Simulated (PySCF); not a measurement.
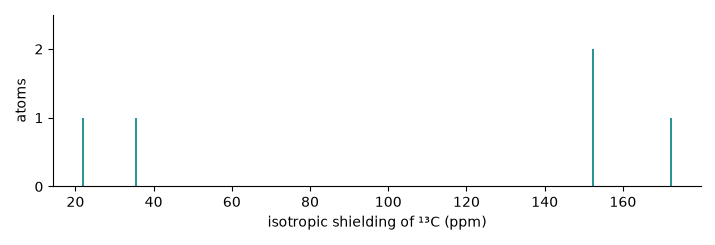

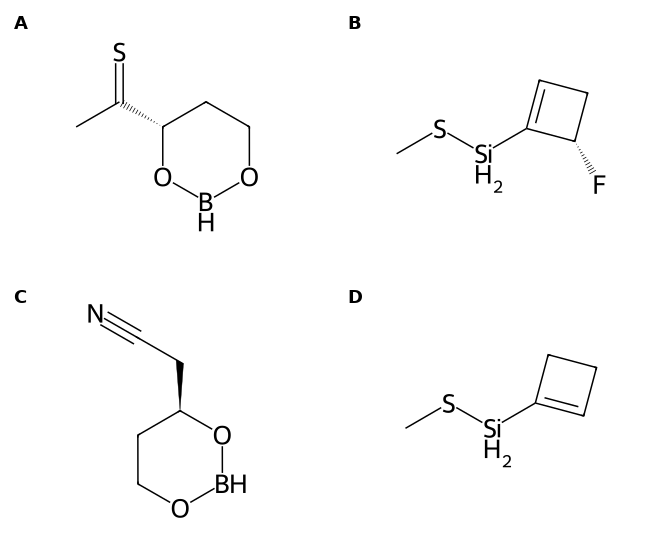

The sticks are computed shieldings of one of the molecules, for one fixed geometry (GFN2-xTB) with near-equal lines merged to their mean. Low shielding means a high chemical shift. Method: GIAO PBE0/pcSseg-1 NMR shielding, non-relativistic, gas phase (PySCF 2.14.0).

### Match the spectrum to a structure.

D, `CS[SiH2]C1=CCC1`. Its 5 C atoms give lines at 21.8, 35.5, 152.3 (2 atoms), 172.4 ppm.

The geometry is semi-empirical. Around B, Si such bond lengths and angles can be off by a tenth of an ångström or more and by several degrees, and values that hang on the shape move with them.

Run times: 4 timed runs behind this (PBE0/pcSseg-1 NMR shielding; inputs of 17 to 18 atoms) took 58 to 94 s of wall time each, on one thread of Arm Neoverse N1. The hosts were shared with other jobs, which can slow a run.
